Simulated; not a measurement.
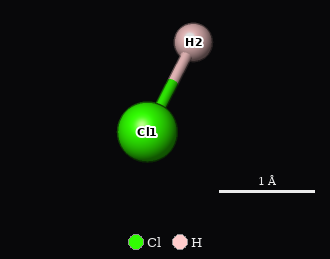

*The structure as given in the input (ball-and-stick view, seen at an oblique angle; atoms are numbered from 1 in the order of the input).*

Bond lengths as drawn: Cl–H 1.28 Å.

**Single-point calculation of HCl**

The run: single-point calculation of HCl, SMILES Cl. Method and program: CCSDTQ/cc-pVDZ, RHF.

The geometry comes from this level: PBE0-D4/def2-TZVP.

**Input**
```yaml
crystal:
  periodic: [false, false, false]
  atoms:
    - symbol: Cl
      position_ang: [0.546000, -0.178500, 0.280800]
    - symbol: H
      position_ang: [-0.546000, 0.178500, -0.280800]
basis:
  gaussian:
    orbitals: cc-pVDZ
correlation:
  method: ccsdtq
  frozen_orbitals: {Cl: 5, H: 0}
scf:
  omitted_lower_state_checks: [cluster_reference, increment]
output:
  orbitals: {seedname: orbitals}
```

Launched with:
```bash
dft run in.yaml --threads 1 --pin off --max-ram 3480MiB --events-out events.jsonl --progress --plain --runs-dir runs
```

**What the program printed**
```
Functional definition: HF
  name "HF"
  exchange = exact_x
  correlation = 0
these checks for a lower state are left out or cut short: cluster_reference, increment
405 factors; integrals over basis functions are off by at most 1.3e-7 eV
mean field evaluation 1: about -12519.2581 eV, gradient 1.1e1 eV
mean field evaluation 2: about -12519.2584 eV, gradient 1.1e1 eV
mean field evaluation 4: about -12519.6679 eV, gradient 8.5e-1 eV
mean field evaluation 8: about -12519.6717 eV, gradient 1.9e-6 eV
mean field -12519.67169127 eV, -460.0894485160 hartree, gradient 6.5e-7 eV, S^2 0.000000; 0 other end points of the search recorded, 0 dependent functions left out
5 core orbitals not correlated: weight in the atoms' cores, before any rotation towards them, 1.000 or more for the frozen orbitals, at most 0.000 for the correlated occupied ones
reference -12519.67169127 eV, -460.0894485160 hartree; 4, 4 occupied and 14, 14 virtual orbitals, 405 factors
second order -3.98242004 eV of doubles, -0.00000000 eV of singles
cycle   1  -4.33560758 eV  change   -3.5e-1 eV  update   3.8e-2
cycle   2  -4.50711404 eV  change   -1.7e-1 eV  update   1.4e-2
cycle   3  -4.50554234 eV  change    1.6e-3 eV  update   3.7e-3
cycle   4  -4.50579363 eV  change   -2.5e-4 eV  update   1.2e-3
cycle   5  -4.50640668 eV  change   -6.1e-4 eV  update   3.3e-4
cycle   6  -4.50640740 eV  change   -7.2e-7 eV  update   9.3e-5
cycle   7  -4.50636328 eV  change    4.4e-5 eV  update   2.5e-5
cycle   8  -4.50638086 eV  change   -1.8e-5 eV  update   9.8e-6
cycle   9  -4.50638387 eV  change   -3.0e-6 eV  update   2.8e-6
cycle  10  -4.50638181 eV  change    2.1e-6 eV  update   8.5e-7
cycle  11  -4.50638217 eV  change   -3.6e-7 eV  update   1.8e-7
Total energy: -12524.17807344 eV, -460.2550550061 hartree
Checks for a lower state left out: cluster_reference, increment
```

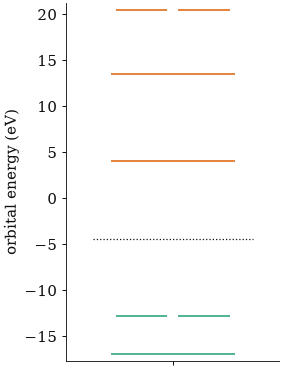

*Orbital energies near the frontier (SCF reference); the dotted line parts filled from empty levels, and levels within 0.02 eV of each other stand side by side.*

Highest filled −12.83 eV, lowest empty 4.03 eV, 16.86 eV apart.

**Key numbers**

| quantity | value |
| --- | --- |
| outcome | converged |
| total energy | −460.255055 hartree |
| SCF energy | −460.089449 hartree |
| MP2 energy | −460.235800 hartree |
| correlation energy | −0.165606 hartree |
| basis functions | 23 |
| T1 diagnostic | 0.005 |
| SCF solution under orbital rotations | stable |
| HOMO of the SCF reference | −12.83 eV |
| LUMO of the SCF reference | 4.03 eV |
| hardware | 1 thread of Arm Neoverse V2, 24 GiB of memory available, shared host |
| wall time | 2.1 s |
| peak memory | 0.12 GiB |
